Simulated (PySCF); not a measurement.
```yaml
atoms:
  - { symbol: P, position_ang: [-0.2395, 0.6769, 0.0017] }
  - { symbol: S, position_ang: [1.3930, -0.3349, -0.0202] }
  - { symbol: H, position_ang: [-1.2379, -0.3653, -0.0226] }
```

Geometry: PBE0-D3(BJ)/def2-TZVP.

Method: PBE0/aug-cc-pVTZ, SCF density, gas phase (PySCF).

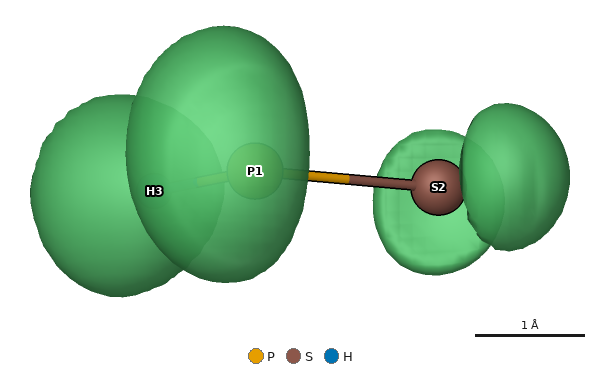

HPS (SMILES P=S). Isosurface of the electron localisation function at 0.9 (green), seen from one side. Core shells and regions of very low density are left out.

What do the ELF domains correspond to?

At this value the surface marks out one region around a hydrogen nucleus, one lobe on P, pointing away from the bonds (lone pairs) and two lobes on S, pointing away from the bonds (lone pairs, which may merge into one lobe).

Values along some short contacts:
P–S (1.92 Å): the ELF peaks at about 0.85 between the atoms; localised, covalent bonding. P–H (1.44 Å): the ELF climbs to about 1 towards the hydrogen, as it does in any bond to H.

Cost: the TDDFT PBE0/aug-cc-pVTZ run behind this (3 atoms in its input) took 6.7 s (wall time) on one thread of Arm Neoverse N1, with a peak memory of 0.39 GiB. The host was shared with other jobs, which can slow a run.
